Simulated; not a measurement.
Molecular dynamics of BH$_{3}$ClF (part 1 of 3)

- system: BH$_{3}$ClF
- method: RKS BHLYP-D4/def2-SVP

It belongs to a series of runs on one base structure; here: dynamics from the highest image of the converged band.

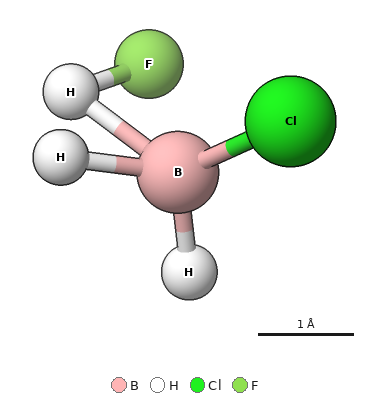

The starting structure (ball-and-stick view, seen at a tilt). Bond lengths as drawn: B–Cl 1.77 Å, B–H 1.19 to 1.45 Å and F–H 1.14 Å.

The input:
```yaml
crystal:
  periodic: [false, false, false]
  atoms:
    - { symbol: B, position_ang: [0.110984, 0.232355, 0.026943] }
    - { symbol: H, position_ang: [0.07082, -0.273718, 1.244557] }
    - { symbol: Cl, position_ang: [1.649878, -0.126326, -0.762859] }
    - { symbol: H, position_ang: [-0.915875, 0.048885, -0.542371] }
    - { symbol: F, position_ang: [0.116993, 1.686337, 0.688146] }
    - { symbol: H, position_ang: [0.087998, 0.775768, 1.370984] }
basis:
  gaussian: { orbitals: def2-SVP }
hamiltonian:
  xc: { name: BHLYP }
  dispersion: d4
md:
  timestep: 0.5
  n_steps: 200
  ensemble: nve
  temperature: 300.0
  initial_velocities: maxwell_boltzmann
  seed: 5044
```

Hardware: 1 thread of Arm Neoverse V1, 24 GiB of memory available, shared host.

Launch command:
```bash
dft run input.yaml --threads 1 --pin off --max-ram 2048MiB --backend cpu --events-out ev --progress --plain --runs-dir out
```

Output:
```
Engine: dft, aarch64-unknown-linux-gnu
Functional definition: BHLYP
  parameter a = 0.5
  exchange = (1 - a)*b88_x + a*exact_x
  correlation = lyp_c
641 factors; integrals over basis functions are off by at most 5.5e-4 eV
mean field evaluation 1: about -15955.4695 eV, gradient 2.0e1 eV
mean field evaluation 2: about -15955.5399 eV, gradient 2.1e1 eV
mean field evaluation 4: about -15956.2109 eV, gradient 5.1e-1 eV
mean field evaluation 8: about -15956.2713 eV, gradient 5.8e-2 eV
mean field -15956.27126631 eV, -586.3821534879 hartree, gradient 3.9e-5 eV, S^2 0.000000; 0 other end points of the search recorded, 0 dependent functions left out
the calculation of the forces begins
reference -15956.27139140 eV, -586.3821580849 hartree; 17, 17 occupied and 44, 44 virtual orbitals, 641 factors
md step     0: t =     0.00 fs  T =   300.0 K  F+E_penalty+E_count = -15956.35829920 eV  E_kin = 0.155112 eV  conserved = -15956.20318720 eV  (24 SCF iters)
these checks for a lower state are left out or cut short: starts, cluster_reference, orbital_swaps, neighbouring_geometries, increment
641 factors; integrals over basis functions are off by at most 5.4e-4 eV
mean field evaluation 16: about -15956.2022 eV, gradient 1.0e0 eV
mean field -15956.26493499 eV, -586.3819208159 hartree, gradient 1.4e-5 eV, S^2 0.000000; 0 other end points of the search recorded, 0 dependent functions left out
the calculation of the forces begins
reference -15956.26506082 eV, -586.3819254401 hartree; 17, 17 occupied and 44, 44 virtual orbitals, 641 factors
md step     1: t =     0.50 fs  T =   288.7 K  F+E_penalty+E_count = -15956.35232718 eV  E_kin = 0.149270 eV  conserved = -15956.20305718 eV  (32 SCF iters, 3 dispersion substeps)
[... from here on the SCF iterations and repeated set-up lines of each step are left out, up to the last step ...]
md step     2: t =     1.00 fs  T =   257.5 K  F+E_penalty+E_count = -15956.33595246 eV  E_kin = 0.133124 eV  conserved = -15956.20282877 eV  (31 SCF iters, 3 dispersion substeps)
md step     3: t =     1.50 fs  T =   212.3 K  F+E_penalty+E_count = -15956.31231195 eV  E_kin = 0.109768 eV  conserved = -15956.20254431 eV  (33 SCF iters, 3 dispersion substeps)
md step     4: t =     2.00 fs  T =   161.3 K  F+E_penalty+E_count = -15956.28563799 eV  E_kin = 0.083382 eV  conserved = -15956.20225615 eV  (32 SCF iters, 3 dispersion substeps)
md step     5: t =     2.50 fs  T =   113.2 K  F+E_penalty+E_count = -15956.26053210 eV  E_kin = 0.058521 eV  conserved = -15956.20201138 eV  (24 SCF iters, 3 dispersion substeps)
md step     6: t =     3.00 fs  T =    75.6 K  F+E_penalty+E_count = -15956.24092154 eV  E_kin = 0.039083 eV  conserved = -15956.20183811 eV  (24 SCF iters, 3 dispersion substeps)
md step     7: t =     3.50 fs  T =    53.8 K  F+E_penalty+E_count = -15956.22956926 eV  E_kin = 0.027817 eV  conserved = -15956.20175189 eV  (24 SCF iters, 3 dispersion substeps)
md step     8: t =     4.00 fs  T =    50.4 K  F+E_penalty+E_count = -15956.22784246 eV  E_kin = 0.026084 eV  conserved = -15956.20175839 eV  (24 SCF iters, 3 dispersion substeps)
md step     9: t =     4.50 fs  T =    65.3 K  F+E_penalty+E_count = -15956.23563263 eV  E_kin = 0.033779 eV  conserved = -15956.20185385 eV  (25 SCF iters, 3 dispersion substeps)
md step    10: t =     5.00 fs  T =    95.6 K  F+E_penalty+E_count = -15956.25143190 eV  E_kin = 0.049408 eV  conserved = -15956.20202344 eV  (25 SCF iters, 3 dispersion substeps)
md step    11: t =     5.50 fs  T =   136.0 K  F+E_penalty+E_count = -15956.27258396 eV  E_kin = 0.070343 eV  conserved = -15956.20224078 eV  (24 SCF iters, 3 dispersion substeps)
md step    12: t =     6.00 fs  T =   180.4 K  F+E_penalty+E_count = -15956.29572053 eV  E_kin = 0.093253 eV  conserved = -15956.20246780 eV  (24 SCF iters, 3 dispersion substeps)
md step    13: t =     6.50 fs  T =   221.9 K  F+E_penalty+E_count = -15956.31736985 eV  E_kin = 0.114710 eV  conserved = -15956.20265937 eV  (33 SCF iters, 3 dispersion substeps)
md step    14: t =     7.00 fs  T =   255.1 K  F+E_penalty+E_count = -15956.33465273 eV  E_kin = 0.131879 eV  conserved = -15956.20277361 eV  (32 SCF iters, 3 dispersion substeps)
md step    15: t =     7.50 fs  T =   276.8 K  F+E_penalty+E_count = -15956.34591455 eV  E_kin = 0.143129 eV  conserved = -15956.20278602 eV  (31 SCF iters, 3 dispersion substeps)
md step    16: t =     8.00 fs  T =   287.2 K  F+E_penalty+E_count = -15956.35121970 eV  E_kin = 0.148517 eV  conserved = -15956.20270319 eV  (31 SCF iters, 3 dispersion substeps)
md step    17: t =     8.50 fs  T =   289.8 K  F+E_penalty+E_count = -15956.35243075 eV  E_kin = 0.149850 eV  conserved = -15956.20258087 eV  (25 SCF iters, 3 dispersion substeps)
md step    18: t =     9.00 fs  T =   289.2 K  F+E_penalty+E_count = -15956.35203829 eV  E_kin = 0.149553 eV  conserved = -15956.20248547 eV  (31 SCF iters, 3 dispersion substeps)
md step    19: t =     9.50 fs  T =   289.3 K  F+E_penalty+E_count = -15956.35201504 eV  E_kin = 0.149571 eV  conserved = -15956.20244376 eV  (31 SCF iters, 3 dispersion substeps)
md step    20: t =    10.00 fs  T =   292.5 K  F+E_penalty+E_count = -15956.35364593 eV  E_kin = 0.151222 eV  conserved = -15956.20242359 eV  (31 SCF iters, 3 dispersion substeps)
md step    21: t =    10.50 fs  T =   301.1 K  F+E_penalty+E_count = -15956.35804432 eV  E_kin = 0.155697 eV  conserved = -15956.20234711 eV  (31 SCF iters, 3 dispersion substeps)
md step    22: t =    11.00 fs  T =   319.2 K  F+E_penalty+E_count = -15956.36720123 eV  E_kin = 0.165047 eV  conserved = -15956.20215468 eV  (30 SCF iters, 3 dispersion substeps)
md step    23: t =    11.50 fs  T =   353.6 K  F+E_penalty+E_count = -15956.38469369 eV  E_kin = 0.182810 eV  conserved = -15956.20188321 eV  (31 SCF iters, 3 dispersion substeps)
md step    24: t =    12.00 fs  T =   412.6 K  F+E_penalty+E_count = -15956.41498617 eV  E_kin = 0.213307 eV  conserved = -15956.20167932 eV  (31 SCF iters, 3 dispersion substeps)
md step    25: t =    12.50 fs  T =   501.9 K  F+E_penalty+E_count = -15956.46122624 eV  E_kin = 0.259528 eV  conserved = -15956.20169835 eV  (31 SCF iters, 3 dispersion substeps)
md step    26: t =    13.00 fs  T =   621.0 K  F+E_penalty+E_count = -15956.52303092 eV  E_kin = 0.321070 eV  conserved = -15956.20196112 eV  (30 SCF iters, 3 dispersion substeps)
md step    27: t =    13.50 fs  T =   762.0 K  F+E_penalty+E_count = -15956.59629180 eV  E_kin = 0.393974 eV  conserved = -15956.20231742 eV  (30 SCF iters, 3 dispersion substeps)
md step    28: t =    14.00 fs  T =   914.8 K  F+E_penalty+E_count = -15956.67552817 eV  E_kin = 0.472968 eV  conserved = -15956.20255982 eV  (30 SCF iters, 3 dispersion substeps)
md step    29: t =    14.50 fs  T =  1072.6 K  F+E_penalty+E_count = -15956.75716867 eV  E_kin = 0.554588 eV  conserved = -15956.20258106 eV  (30 SCF iters, 3 dispersion substeps)
md step    30: t =    15.00 fs  T =  1233.7 K  F+E_penalty+E_count = -15956.84024473 eV  E_kin = 0.637853 eV  conserved = -15956.20239197 eV  (30 SCF iters, 3 dispersion substeps)
md step    31: t =    15.50 fs  T =  1402.1 K  F+E_penalty+E_count = -15956.92701869 eV  E_kin = 0.724942 eV  conserved = -15956.20207646 eV  (30 SCF iters, 3 dispersion substeps)
md step    32: t =    16.00 fs  T =  1587.7 K  F+E_penalty+E_count = -15957.02269169 eV  E_kin = 0.820879 eV  conserved = -15956.20181257 eV  (30 SCF iters, 3 dispersion substeps)
md step    33: t =    16.50 fs  T =  1798.1 K  F+E_penalty+E_count = -15957.13145331 eV  E_kin = 0.929700 eV  conserved = -15956.20175336 eV  (30 SCF iters, 3 dispersion substeps)
md step    34: t =    17.00 fs  T =  2035.1 K  F+E_penalty+E_count = -15957.25423880 eV  E_kin = 1.052223 eV  conserved = -15956.20201585 eV  (24 SCF iters, 3 dispersion substeps)
md step    35: t =    17.50 fs  T =  2290.9 K  F+E_penalty+E_count = -15957.38711123 eV  E_kin = 1.184478 eV  conserved = -15956.20263317 eV  (30 SCF iters, 3 dispersion substeps)
md step    36: t =    18.00 fs  T =  2548.0 K  F+E_penalty+E_count = -15957.52089976 eV  E_kin = 1.317422 eV  conserved = -15956.20347746 eV  (30 SCF iters, 3 dispersion substeps)
md step    37: t =    18.50 fs  T =  2783.3 K  F+E_penalty+E_count = -15957.64327556 eV  E_kin = 1.439092 eV  conserved = -15956.20418332 eV  (30 SCF iters, 3 dispersion substeps)
md step    38: t =    19.00 fs  T =  2978.6 K  F+E_penalty+E_count = -15957.74430327 eV  E_kin = 1.540064 eV  conserved = -15956.20423900 eV  (30 SCF iters, 3 dispersion substeps)
md step    39: t =    19.50 fs  T =  3133.9 K  F+E_penalty+E_count = -15957.82377931 eV  E_kin = 1.620352 eV  conserved = -15956.20342733 eV  (30 SCF iters, 3 dispersion substeps)
md step    40: t =    20.00 fs  T =  3271.3 K  F+E_penalty+E_count = -15957.89376603 eV  E_kin = 1.691388 eV  conserved = -15956.20237762 eV  (30 SCF iters, 3 dispersion substeps)
md step    41: t =    20.50 fs  T =  3417.5 K  F+E_penalty+E_count = -15957.96920337 eV  E_kin = 1.766993 eV  conserved = -15956.20221040 eV  (30 SCF iters, 3 dispersion substeps)
md step    42: t =    21.00 fs  T =  3576.6 K  F+E_penalty+E_count = -15958.05240048 eV  E_kin = 1.849222 eV  conserved = -15956.20317879 eV  (30 SCF iters, 3 dispersion substeps)
md step    43: t =    21.50 fs  T =  3723.7 K  F+E_penalty+E_count = -15958.12962808 eV  E_kin = 1.925283 eV  conserved = -15956.20434529 eV  (30 SCF iters, 3 dispersion substeps)
md step    44: t =    22.00 fs  T =  3828.0 K  F+E_penalty+E_count = -15958.18407121 eV  E_kin = 1.979237 eV  conserved = -15956.20483384 eV  (30 SCF iters, 3 dispersion substeps)
md step    45: t =    22.50 fs  T =  3876.1 K  F+E_penalty+E_count = -15958.20867019 eV  E_kin = 2.004080 eV  conserved = -15956.20459040 eV  (30 SCF iters, 3 dispersion substeps)
md step    46: t =    23.00 fs  T =  3875.1 K  F+E_penalty+E_count = -15958.20760216 eV  E_kin = 2.003581 eV  conserved = -15956.20402114 eV  (30 SCF iters, 3 dispersion substeps)
md step    47: t =    23.50 fs  T =  3842.9 K  F+E_penalty+E_count = -15958.19041630 eV  E_kin = 1.986928 eV  conserved = -15956.20348810 eV  (30 SCF iters, 3 dispersion substeps)
md step    48: t =    24.00 fs  T =  3796.7 K  F+E_penalty+E_count = -15958.16620584 eV  E_kin = 1.963055 eV  conserved = -15956.20315109 eV  (30 SCF iters, 3 dispersion substeps)
md step    49: t =    24.50 fs  T =  3748.0 K  F+E_penalty+E_count = -15958.14092583 eV  E_kin = 1.937876 eV  conserved = -15956.20304973 eV  (30 SCF iters, 3 dispersion substeps)
md step    50: t =    25.00 fs  T =  3701.0 K  F+E_penalty+E_count = -15958.11676229 eV  E_kin = 1.913577 eV  conserved = -15956.20318546 eV  (24 SCF iters, 3 dispersion substeps)
md step    51: t =    25.50 fs  T =  3652.7 K  F+E_penalty+E_count = -15958.09202365 eV  E_kin = 1.888572 eV  conserved = -15956.20345211 eV  (31 SCF iters, 3 dispersion substeps)
md step    52: t =    26.00 fs  T =  3596.1 K  F+E_penalty+E_count = -15958.06286503 eV  E_kin = 1.859328 eV  conserved = -15956.20353679 eV  (31 SCF iters, 3 dispersion substeps)
md step    53: t =    26.50 fs  T =  3530.4 K  F+E_penalty+E_count = -15958.02837346 eV  E_kin = 1.825353 eV  conserved = -15956.20301996 eV  (31 SCF iters, 3 dispersion substeps)
md step    54: t =    27.00 fs  T =  3471.6 K  F+E_penalty+E_count = -15957.99677368 eV  E_kin = 1.794939 eV  conserved = -15956.20183476 eV  (30 SCF iters, 3 dispersion substeps)
md step    55: t =    27.50 fs  T =  3452.3 K  F+E_penalty+E_count = -15957.98573117 eV  E_kin = 1.784977 eV  conserved = -15956.20075372 eV  (31 SCF iters, 3 dispersion substeps)
md step    56: t =    28.00 fs  T =  3500.2 K  F+E_penalty+E_count = -15958.01063444 eV  E_kin = 1.809735 eV  conserved = -15956.20089983 eV  (31 SCF iters, 3 dispersion substeps)
md step    57: t =    28.50 fs  T =  3610.3 K  F+E_penalty+E_count = -15958.06897738 eV  E_kin = 1.866663 eV  conserved = -15956.20231461 eV  (31 SCF iters, 3 dispersion substeps)
md step    58: t =    29.00 fs  T =  3744.4 K  F+E_penalty+E_count = -15958.13986014 eV  E_kin = 1.936012 eV  conserved = -15956.20384830 eV  (30 SCF iters, 3 dispersion substeps)
md step    59: t =    29.50 fs  T =  3859.5 K  F+E_penalty+E_count = -15958.20007249 eV  E_kin = 1.995511 eV  conserved = -15956.20456154 eV  (30 SCF iters, 3 dispersion substeps)
md step    60: t =    30.00 fs  T =  3933.3 K  F+E_penalty+E_count = -15958.23808313 eV  E_kin = 2.033662 eV  conserved = -15956.20442163 eV  (31 SCF iters, 3 dispersion substeps)
md step    61: t =    30.50 fs  T =  3967.7 K  F+E_penalty+E_count = -15958.25532884 eV  E_kin = 2.051460 eV  conserved = -15956.20386907 eV  (30 SCF iters, 3 dispersion substeps)
md step    62: t =    31.00 fs  T =  3977.6 K  F+E_penalty+E_count = -15958.25986635 eV  E_kin = 2.056556 eV  conserved = -15956.20331072 eV  (31 SCF iters, 3 dispersion substeps)
md step    63: t =    31.50 fs  T =  3978.3 K  F+E_penalty+E_count = -15958.25991899 eV  E_kin = 2.056950 eV  conserved = -15956.20296880 eV  (31 SCF iters, 3 dispersion substeps)
md step    64: t =    32.00 fs  T =  3979.1 K  F+E_penalty+E_count = -15958.26028793 eV  E_kin = 2.057343 eV  conserved = -15956.20294496 eV  (31 SCF iters, 3 dispersion substeps)
md step    65: t =    32.50 fs  T =  3979.4 K  F+E_penalty+E_count = -15958.26080108 eV  E_kin = 2.057533 eV  conserved = -15956.20326762 eV  (30 SCF iters, 3 dispersion substeps)
md step    66: t =    33.00 fs  T =  3968.9 K  F+E_penalty+E_count = -15958.25589076 eV  E_kin = 2.052080 eV  conserved = -15956.20381082 eV  (24 SCF iters, 3 dispersion substeps)
md step    67: t =    33.50 fs  T =  3931.1 K  F+E_penalty+E_count = -15958.23675620 eV  E_kin = 2.032559 eV  conserved = -15956.20419725 eV  (30 SCF iters, 3 dispersion substeps)
md step    68: t =    34.00 fs  T =  3855.6 K  F+E_penalty+E_count = -15958.19741174 eV  E_kin = 1.993487 eV  conserved = -15956.20392495 eV  (31 SCF iters, 3 dispersion substeps)
md step    69: t =    34.50 fs  T =  3750.7 K  F+E_penalty+E_count = -15958.14209940 eV  E_kin = 1.939256 eV  conserved = -15956.20284310 eV  (30 SCF iters, 3 dispersion substeps)
md step    70: t =    35.00 fs  T =  3645.9 K  F+E_penalty+E_count = -15958.08673787 eV  E_kin = 1.885053 eV  conserved = -15956.20168456 eV  (30 SCF iters, 3 dispersion substeps)
md step    71: t =    35.50 fs  T =  3571.1 K  F+E_penalty+E_count = -15958.04795874 eV  E_kin = 1.846425 eV  conserved = -15956.20153336 eV  (32 SCF iters, 3 dispersion substeps)
md step    72: t =    36.00 fs  T =  3530.7 K  F+E_penalty+E_count = -15958.02795818 eV  E_kin = 1.825514 eV  conserved = -15956.20244443 eV  (24 SCF iters, 3 dispersion substeps)
md step    73: t =    36.50 fs  T =  3501.4 K  F+E_penalty+E_count = -15958.01374025 eV  E_kin = 1.810381 eV  conserved = -15956.20335883 eV  (24 SCF iters, 3 dispersion substeps)
md step    74: t =    37.00 fs  T =  3458.9 K  F+E_penalty+E_count = -15957.99185562 eV  E_kin = 1.788384 eV  conserved = -15956.20347150 eV  (24 SCF iters, 3 dispersion substeps)
md step    75: t =    37.50 fs  T =  3399.2 K  F+E_penalty+E_count = -15957.96038568 eV  E_kin = 1.757522 eV  conserved = -15956.20286411 eV  (24 SCF iters, 3 dispersion substeps)
md step    76: t =    38.00 fs  T =  3339.0 K  F+E_penalty+E_count = -15957.92846083 eV  E_kin = 1.726418 eV  conserved = -15956.20204244 eV  (23 SCF iters, 3 dispersion substeps)
md step    77: t =    38.50 fs  T =  3302.3 K  F+E_penalty+E_count = -15957.90887284 eV  E_kin = 1.707443 eV  conserved = -15956.20143016 eV  (24 SCF iters, 3 dispersion substeps)
md step    78: t =    39.00 fs  T =  3307.4 K  F+E_penalty+E_count = -15957.91130364 eV  E_kin = 1.710070 eV  conserved = -15956.20123381 eV  (24 SCF iters, 3 dispersion substeps)
md step    79: t =    39.50 fs  T =  3360.2 K  F+E_penalty+E_count = -15957.93887774 eV  E_kin = 1.737373 eV  conserved = -15956.20150523 eV  (24 SCF iters, 3 dispersion substeps)
md step    80: t =    40.00 fs  T =  3452.5 K  F+E_penalty+E_count = -15957.98728168 eV  E_kin = 1.785089 eV  conserved = -15956.20219237 eV  (24 SCF iters, 3 dispersion substeps)
md step    81: t =    40.50 fs  T =  3563.6 K  F+E_penalty+E_count = -15958.04562084 eV  E_kin = 1.842538 eV  conserved = -15956.20308328 eV  (25 SCF iters, 3 dispersion substeps)
md step    82: t =    41.00 fs  T =  3667.4 K  F+E_penalty+E_count = -15958.09992943 eV  E_kin = 1.896175 eV  conserved = -15956.20375401 eV  (32 SCF iters, 3 dispersion substeps)
md step    83: t =    41.50 fs  T =  3744.9 K  F+E_penalty+E_count = -15958.13998117 eV  E_kin = 1.936288 eV  conserved = -15956.20369290 eV  (32 SCF iters, 3 dispersion substeps)
md step    84: t =    42.00 fs  T =  3798.5 K  F+E_penalty+E_count = -15958.16678734 eV  E_kin = 1.963993 eV  conserved = -15956.20279408 eV  (24 SCF iters, 3 dispersion substeps)
md step    85: t =    42.50 fs  T =  3851.9 K  F+E_penalty+E_count = -15958.19342674 eV  E_kin = 1.991587 eV  conserved = -15956.20183985 eV  (31 SCF iters, 3 dispersion substeps)
md step    86: t =    43.00 fs  T =  3928.9 K  F+E_penalty+E_count = -15958.23334197 eV  E_kin = 2.031423 eV  conserved = -15956.20191881 eV  (32 SCF iters, 3 dispersion substeps)
md step    87: t =    43.50 fs  T =  4027.0 K  F+E_penalty+E_count = -15958.28516403 eV  E_kin = 2.082127 eV  conserved = -15956.20303733 eV  (31 SCF iters, 3 dispersion substeps)
md step    88: t =    44.00 fs  T =  4116.7 K  F+E_penalty+E_count = -15958.33262583 eV  E_kin = 2.128508 eV  conserved = -15956.20411825 eV  (32 SCF iters, 3 dispersion substeps)
```

Cost: the BHLYP-D4/def2-SVP dynamics run behind this (6 atoms in its input) took 4.8 min on one thread of Arm Neoverse V1. The machine was shared with other jobs. The program was a development build.
